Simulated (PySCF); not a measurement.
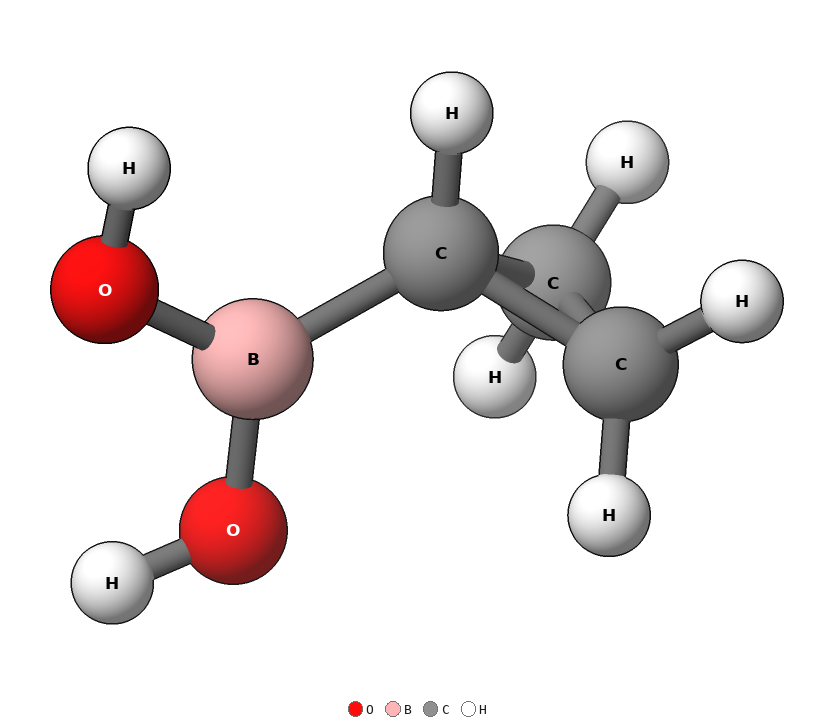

Ball-and-stick drawing of a structure. Every bond is drawn as one stick, whatever its order.

Description:

The molecule is C₃H₇BO₂. As SMILES it reads `OB(O)C1CC1`. Independent rings (smallest set): 1 of 3 members. Coordination, clear cases only: 2 O bent; 1 B trigonal planar.

More results for the same structure follow; atom numbers are the same in all pictures, views and colours differ. The geometry was computed by an optimisation with PBE0-D3(BJ)/def2-SVP. No frequency run is at hand to confirm it as a minimum.

**Ring current**

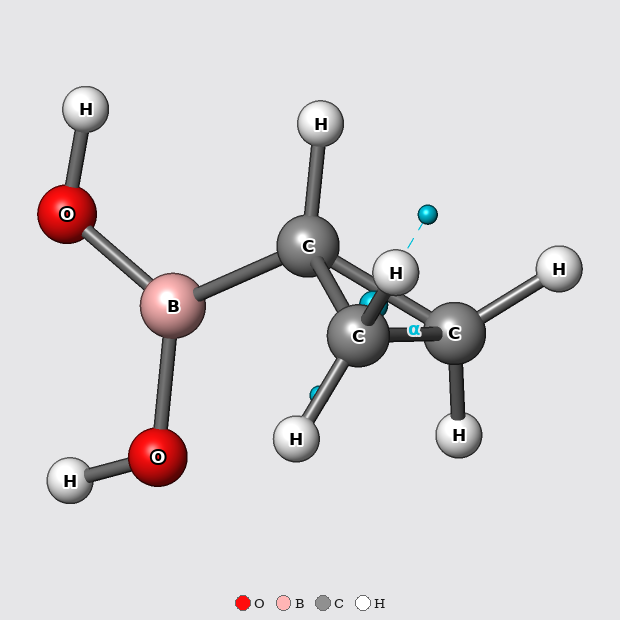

The small points mark where nucleus-independent chemical shifts (NICS) were computed: at the centre of each lettered ring and 1 Å above and below it. No frequency run is at hand to confirm it as a minimum. Properties computed with GIAO PBE0/cc-pVTZ NMR shielding, non-relativistic, gas phase (PySCF 2.14.0).

Give NICS(0), NICS(1) and the out-of-plane component NICS(1)zz for each ring (means of the two sides).

| ring | members | NICS(0) | NICS(1) | NICS(1)zz |
| --- | --- | --- | --- | --- |
| α | C3 | −45.7 | −9.0 | −26.7 |

Values in ppm.

**Core levels**

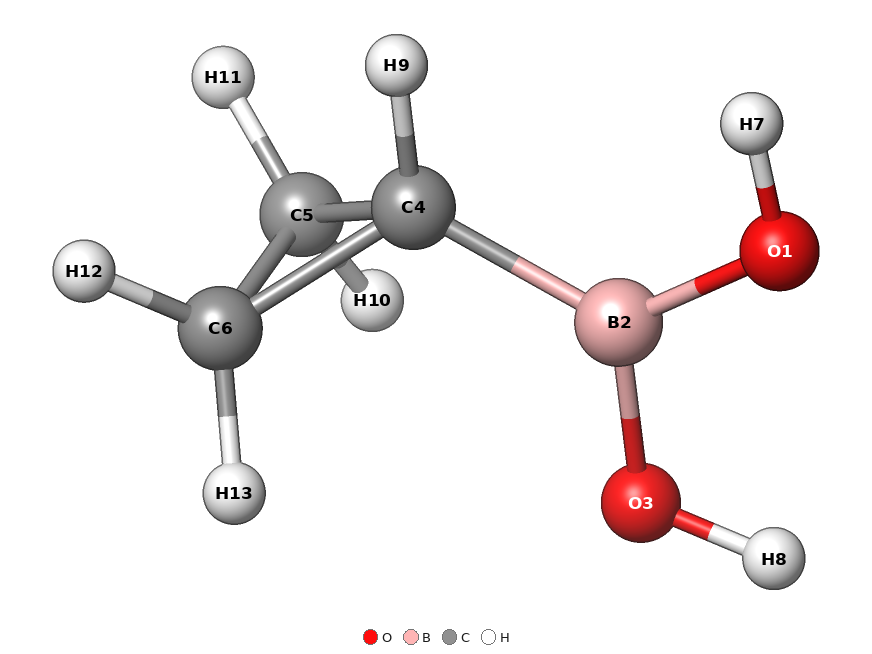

No frequency run is at hand to confirm it as a minimum. Method: delta-SCF UKS SCAN, pcX-1 on the ionised atom, pcseg-1 elsewhere, spin-free X2C (PySCF 2.14.0).

Give the core-electron binding energies (to vacuum) of O1 1s, B2 1s, C4 1s, C5 1s.

```
atom  level  binding energy (eV)
  O1     1s                539.1
  B2     1s                197.0
  C4     1s                290.1
  C5     1s                290.5
```

**Dipole moment**

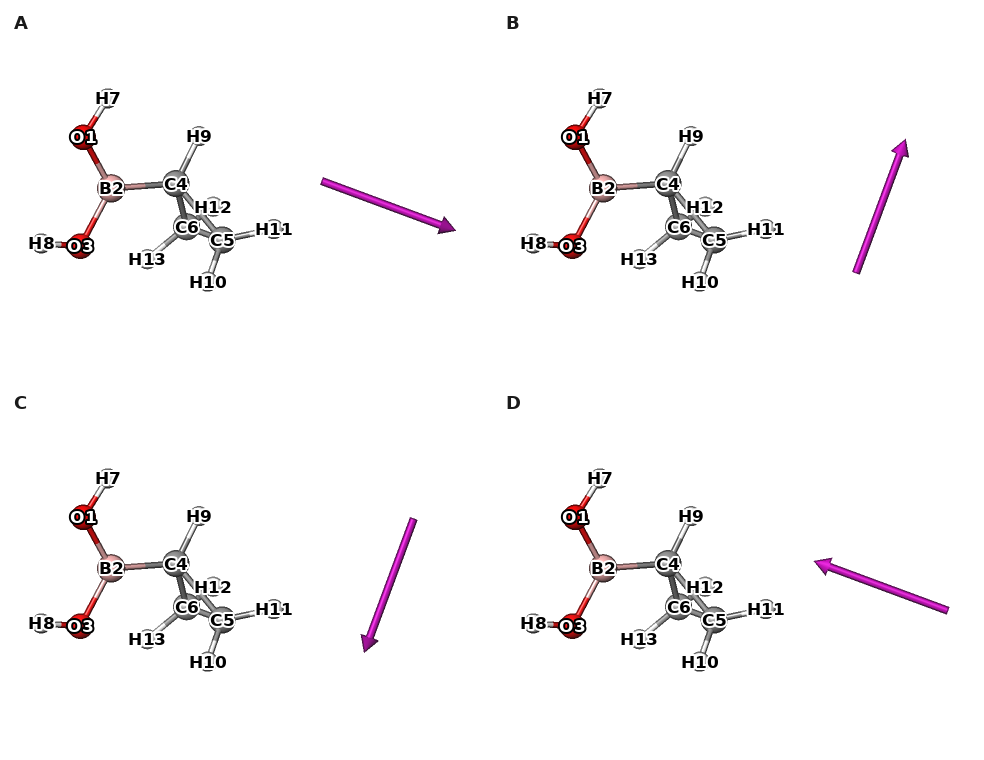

The same molecule four times, each with an arrow. No frequency run is at hand to confirm it as a minimum. Method: PBE0/6-311+G(2d,p), gas phase (PySCF 2.14.0).

Which arrow points along the dipole moment, from the negative to the positive end?

Answer. B. The dipole moment is 1.35 D; it points from the side of H8 to the side of H7 (the outermost atoms at the two ends).

Run times: 4 timed runs behind this (inputs of 13 atoms) took 39 to 64 s of wall time each, on one thread of Arm Neoverse N1. Among them: PBE0/6-311+G(2d,p) NMR shielding, 39 s; PBE0-D3(BJ)/def2-SVP geometry optimisation, 58 s; PBE0/cc-pVTZ NMR shielding, 64 s. The times give a sense of scale, and aren't a controlled comparison. The hosts were shared, so the times are rough.
